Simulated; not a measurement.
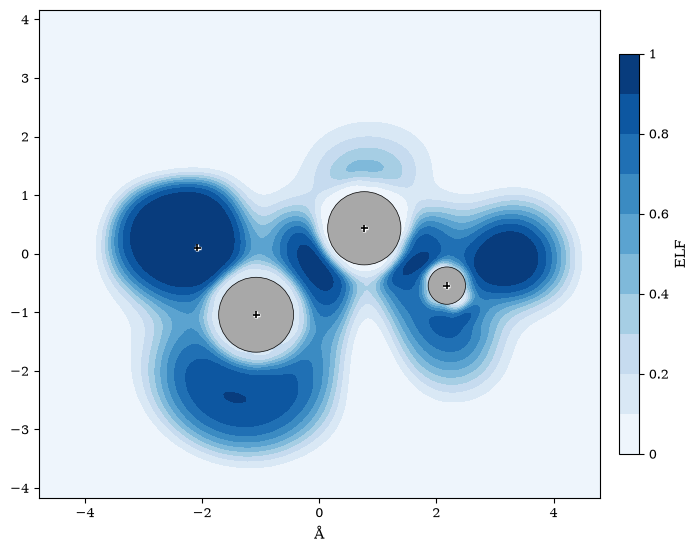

The electron localisation function on a plane through atoms (crosses mark nuclei in the plane; grey discs cover the cores).

These are results of an electronic-structure code, RKS PBE0-D4/def2-TZVPP, not measurements.

Candidates:
A. AsH6NSi···H2O
B. C2H7GaS
C. AlH7O2Si

**Which system is this?**

Candidate A: AsH6NSi···H2O on the plane of atoms Si1, As7 and H11, which holds Si, N, As and H. Si–N (1.72 Å): the ELF peaks at about 0.90 between the atoms (a polar covalent bond). Si–As (2.36 Å): the ELF peaks at about 0.95 between the atoms, as expected for localised, covalent bonding.

Time and hardware: 3 timed runs behind this (PBE0-D4/def2-TZVPP) took 1.9 to 2.9 s of wall time each, on 4 to 8 threads of Arm Neoverse V1. Shared hosts; development build.
